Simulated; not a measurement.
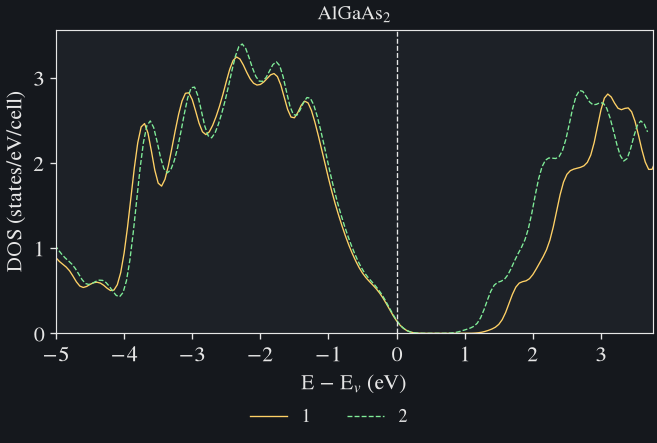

Total densities of states of AlGaAs2, space group R3m, 4 atoms in the cell, epitaxial (xy) strain −2.0%, by two methods on the same cell. The curves are built from the levels of the k mesh with Gaussians 0.3 eV wide, which also blur the band edges. Each is counted from its own valence-band top.

Which curve is which? The methods: PBE, r2SCAN.

1 is r2SCAN; 2 is PBE. r2SCAN gives a gap of 1.44 eV and PBE gives a gap of 1.06 eV.

Settings. r2SCAN: DFT, r2SCAN, plane waves, PAW, no spin polarisation, 8×8×8 k mesh, 500 eV cutoff. PBE: DFT, PBE, plane waves, PAW, no spin polarisation, 8×8×8 k mesh, 420 eV cutoff.

Wall-clock times with 4 atoms in the input: PBE single point, 4.7 s; r2SCAN single point, 14 s. They ran on 4 threads (processor not recorded). This isn't a like-for-like benchmark. The program was a development build.
